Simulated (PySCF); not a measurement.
# AlNH2Cl (SMILES [NH2][Al][Cl]) at UPBE0/cc-pVTZ

Aim: the vertical doublet–quartet gap of AlNH2Cl at UPBE0/cc-pVTZ, from 2 runs. Input form: a Python script.

The results are computed with PySCF 2.14.0.

**1. The structure to begin with**

AlNH2Cl: 5 atoms, total charge 0, spin state doublet. As SMILES, `[NH2][Al][Cl]`. The coordinates come from a PBE0-D4/def2-TZVP relaxation. This is one conformer, not always the lowest.

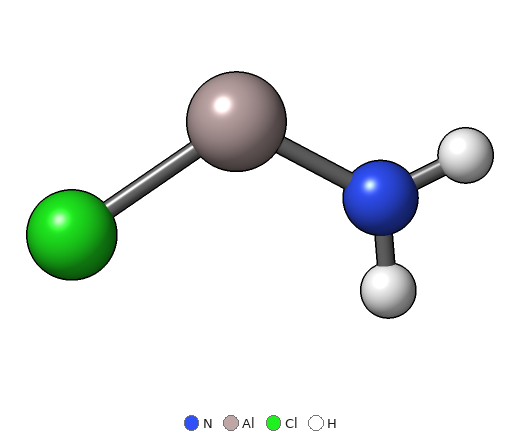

Viewed from a chosen angle; nitrogen blue, aluminium light grey, chlorine green, hydrogen white.

**2. The energy at UPBE0/cc-pVTZ**

Input file geometry.xyz:

```xyz
5
AlClH2N
N     -0.549400     0.461700    -0.232000
Al     0.402600    -0.291600     1.049100
Cl     1.907000    -1.649700     0.440800
H     -1.293600     1.123300    -0.083500
H     -0.416600     0.282700    -1.215900
```

Input file job.py:

```python
# [NH2][Al][Cl]
from pyscf import gto, dft

mol = gto.Mole()
mol.atom = 'geometry.xyz'
mol.max_memory = 1860
mol.spin = 1
mol.basis = 'cc-pvtz'
mol.verbose = 3
mol.charge = 0
mol.build()

myscf = dft.UKS(mol, xc='pbe0')
myscf.grids.level = 0
myscf.conv_tol = 1e-10
myscf.kernel()
if not myscf.converged:
    myscf = myscf.newton().run(myscf.mo_coeff, myscf.mo_occ)

etot = myscf.e_tot
print('E = %.10f Eh' % etot)
```

Started as:

```sh
$ OMP_NUM_THREADS=1 python job.py
```

Log:

```text
converged SCF energy = -758.36600244388  <S^2> = 0.75211307  2S+1 = 2.002112
E = -758.3660024439 Eh
```

Run time: 5.4 s. Hardware: 1 thread of Intel Xeon Platinum 8488C (Sapphire Rapids), shared host; peak memory 0.39 GiB.

**3. The quartet, same level**

Input file run.py:

```python
from pyscf import gto, dft

mol = gto.M(
    atom='''
N     -0.549400     0.461700    -0.232000
Al     0.402600    -0.291600     1.049100
Cl     1.907000    -1.649700     0.440800
H     -1.293600     1.123300    -0.083500
H     -0.416600     0.282700    -1.215900
''',
    verbose=3,
    basis='cc-pvtz',
    spin=3,
    max_memory=1860,
)

mf = dft.UKS(mol, xc='pbe0')
mf.conv_tol = 1e-10
mf.grids.level = 0
mf.kernel()
if not mf.converged:
    mf = mf.newton().run(mf.mo_coeff, mf.mo_occ)

e_tot = mf.e_tot
print('Final energy', e_tot)
```

Started as:

```sh
$ OMP_NUM_THREADS=1 python run.py
```

Log:

```text
WARN: HOMO -0.0422633558814187 >= LUMO -0.330787381228783

WARN: HOMO -0.104235877277919 >= LUMO -0.224750688757991

WARN: HOMO -0.100994994539974 >= LUMO -0.2341800103976

WARN: HOMO -0.107115598225661 >= LUMO -0.250568955210733

WARN: HOMO -0.107463796018651 >= LUMO -0.238309639230836

WARN: HOMO -0.10663307480719 >= LUMO -0.23765311376251

WARN: HOMO -0.107427520809889 >= LUMO -0.23756281248864

WARN: HOMO -0.107280693053504 >= LUMO -0.237357742197682

WARN: HOMO -0.107329498241242 >= LUMO -0.237346761723892

WARN: HOMO -0.107350624432275 >= LUMO -0.237356340464713

WARN: HOMO -0.107361716225613 >= LUMO -0.237368119674155

WARN: HOMO -0.107359938787853 >= LUMO -0.237366934195872

WARN: HOMO -0.107360371873245 >= LUMO -0.237366465299663

WARN: HOMO -0.107360120025987 >= LUMO -0.237365856772538

converged SCF energy = -758.177950979385  <S^2> = 3.7549928  2S+1 = 4.0024956
Final energy -758.1779509793852
```

Run time: 6 s. Hardware: 1 thread of Intel Xeon Platinum 8488C (Sapphire Rapids), shared host; peak memory 0.39 GiB.

**4. Results**

Level: UPBE0/cc-pVTZ.

| quantity | value |
| --- | --- |
| doublet: total energy | -758.36600 Eh |
| doublet: dipole moment | 2.37 D |
| doublet: HOMO energy (highest over α and β) | -6.13 eV |
| doublet: LUMO energy (lowest over α and β) | -2.60 eV |
| doublet: ⟨S²⟩ | 0.752 |
| quartet: total energy | -758.17795 Eh |
| quartet: dipole moment | 6.59 D |
| quartet: HOMO energy (highest over α and β) | -2.92 eV |
| quartet: ⟨S²⟩ | 3.755 |
| vertical energy of the quartet above the doublet | 5.117 eV |

**Reading.** At this shape the quartet lies 5.12 eV (494 kJ/mol) above the doublet. Mulliken charges (quartet) run from -0.30 on Al2 to +0.18 on H4.
